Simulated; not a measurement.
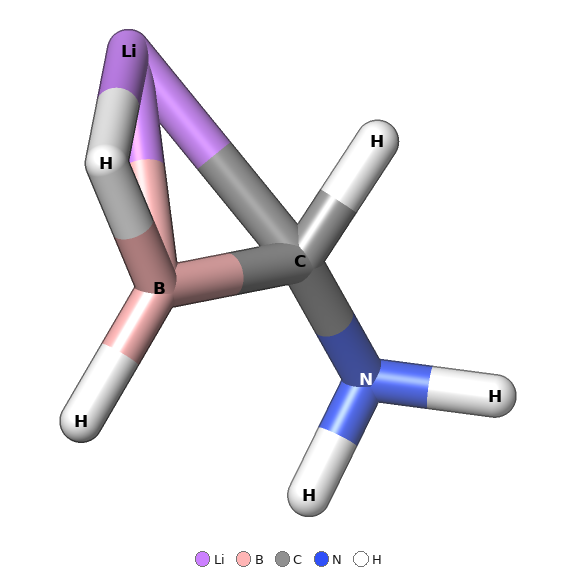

Every bond is drawn as one stick, whatever its order.

The computed structure is the end point of a PBE0-D4/def2-TZVP optimisation. No frequency run is at hand to confirm it as a minimum.

Which formula does it have?

CH5BLiN, 9 atoms: 1 carbon, 5 hydrogen, 1 boron, 1 lithium and 1 nitrogen.

Count the bonded pairs by element.

2 N–H, 2 B–H, 1 B–Li, 1 C–B, 1 C–N, 1 C–Li, 1 C–H, 1 Li–H. Sticks follow a distance rule.

Which point group does it belong to?

C1.

How many sets of symmetry-equivalent atoms are there?

9: 1 Li, 1 B, 1 C, 1 N, 1 H, 1 H, 1 H, 1 H, 1 H.

The parts below concern this one geometry. Atoms keep their numbers from picture to picture.

**Shape**

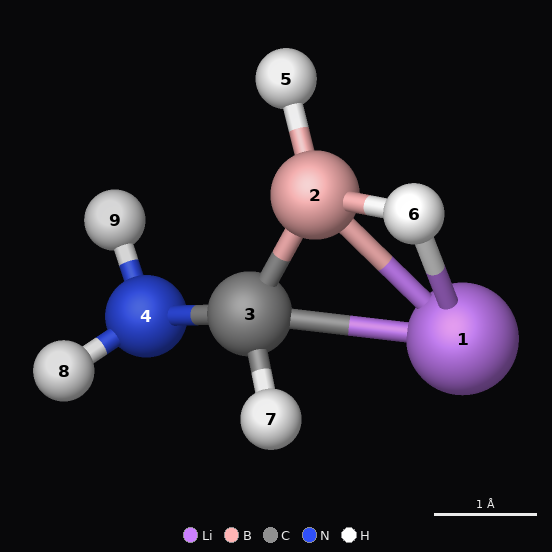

Numbered structure. No frequency run is at hand to confirm it as a minimum.

Give these bond angles: Li1–B2–C3, Li1–B2–H5, Li1–B2–H6, Li1–C3–B2, Li1–C3–H7, B2–Li1–H6, B2–C3–N4, C3–B2–H5, C3–B2–H6, C3–N4–H8, C3–N4–H9, N4–C3–H7.

| angle | degrees |
| --- | --- |
| Li1–B2–C3 | 70.2 |
| Li1–B2–H5 | 138.8 |
| Li1–B2–H6 | 60.8 |
| Li1–C3–B2 | 69.3 |
| Li1–C3–H7 | 72.3 |
| B2–Li1–H6 | 36.0 |
| B2–C3–N4 | 127.6 |
| C3–B2–H5 | 125.1 |
| C3–B2–H6 | 118.0 |
| C3–N4–H8 | 112.1 |
| C3–N4–H9 | 109.9 |
| N4–C3–H7 | 109.2 |

**Electronic properties**

No frequency run is at hand to confirm it as a minimum. Properties computed with RKS PBE0-D4/def2-TZVPP.

Give the HOMO energy (Kohn–Sham orbital) at this level.

−4.57 eV.

Give the dispersion correction at this level.

−10.4 kJ/mol.

What is the HOMO–LUMO gap?

3.41 eV.

**Charges**

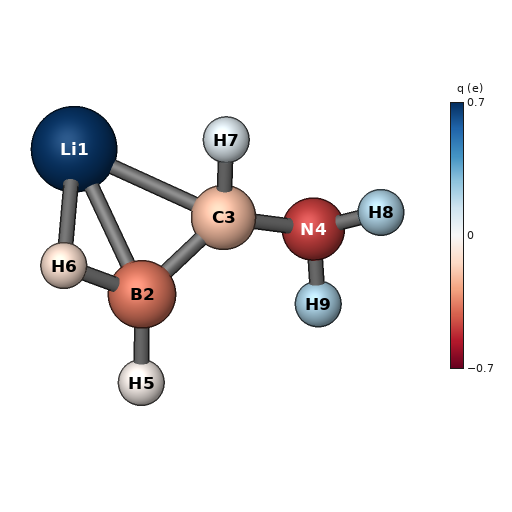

Atoms are coloured by their Mulliken charges. No frequency run is at hand to confirm it as a minimum. Method: RKS PBE0-D4/def2-TZVP.

Which atom carries the highest charge (most positive or least negative)?

Li1 (0.68 e).

And the lowest?

N4 (−0.48 e).

List the Mulliken charges.

```csv
atom,value (e)
Li1,0.68
B2,−0.37
C3,−0.21
N4,−0.48
H5,−0.03
H6,−0.11
H7,0.08
H8,0.22
H9,0.23
```

**Dipole moment**

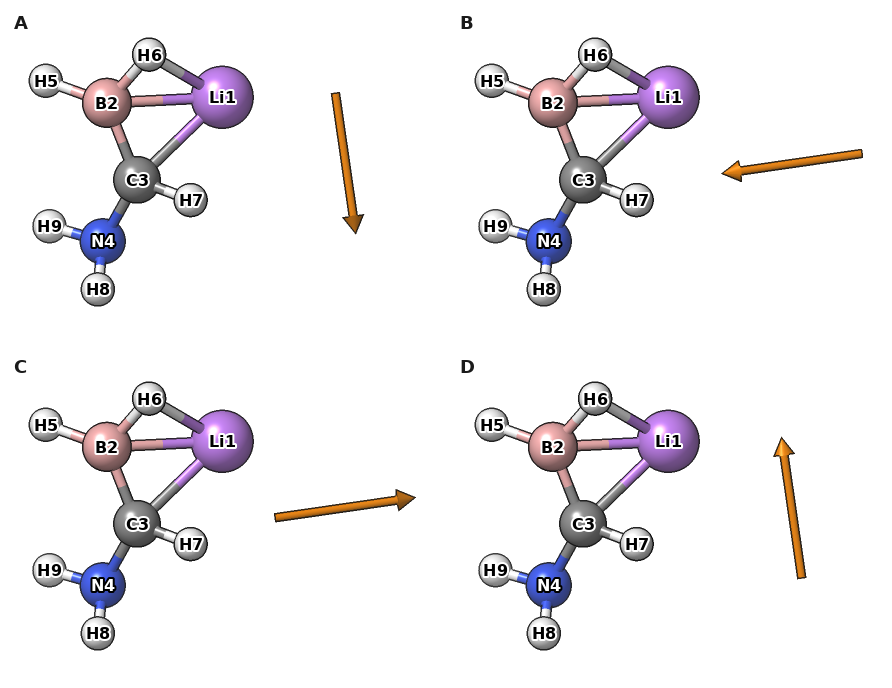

The same molecule four times, each with an arrow. No frequency run is at hand to confirm it as a minimum. Properties computed with RKS PBE0-D4/def2-TZVP.

Which arrow points along the dipole moment, from the negative to the positive end?

C. The dipole moment is 4.96 D; it points from the side of H9 to the side of Li1 (the outermost atoms at the two ends).

Mulliken values depend strongly on the basis set and can even reverse the polarity of a bond.

Wall-clock times with 9 atoms in the input: PBE0-D4/def2-TZVPP, 2.6 s; PBE0-D4/def2-TZVP, 18 s. They ran on 2 threads of Arm Neoverse V1. Launch command: `dft run in.yaml --threads 2 --pin off --events-out ev --progress --plain --max-ram 4352MiB`. Each time covers all that its run computed. The hosts were shared, and the program was a development build.
